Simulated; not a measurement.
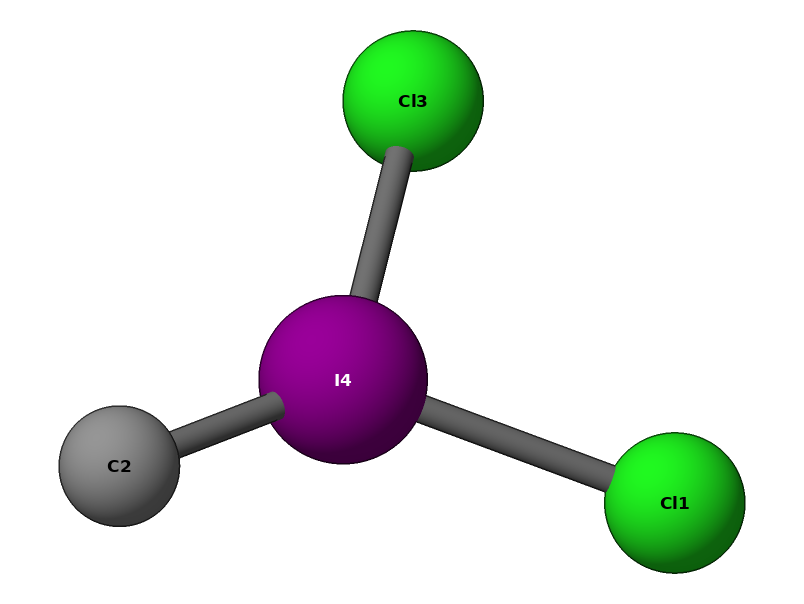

The questions are on Mulliken charges. The species has charge +1 and is a spin singlet. The geometry was computed by an optimisation with PBE-D4/def2-SVP. No frequency run is at hand to confirm it as a minimum. Method: RKS PBE-D4/def2-SVP, core potentials on I.

List the Mulliken charges.

```tsv
atom	value (e)
Cl1	0.03
C2	0.10
Cl3	0.03
I4	0.85
```

Mulliken values depend strongly on the basis set and can even reverse the polarity of a bond.

The run behind this (4 atoms in its input) took 17 s of wall time on 2 threads of AMD EPYC 7R13. The host was shared, so the time is rough. The program was a development build.
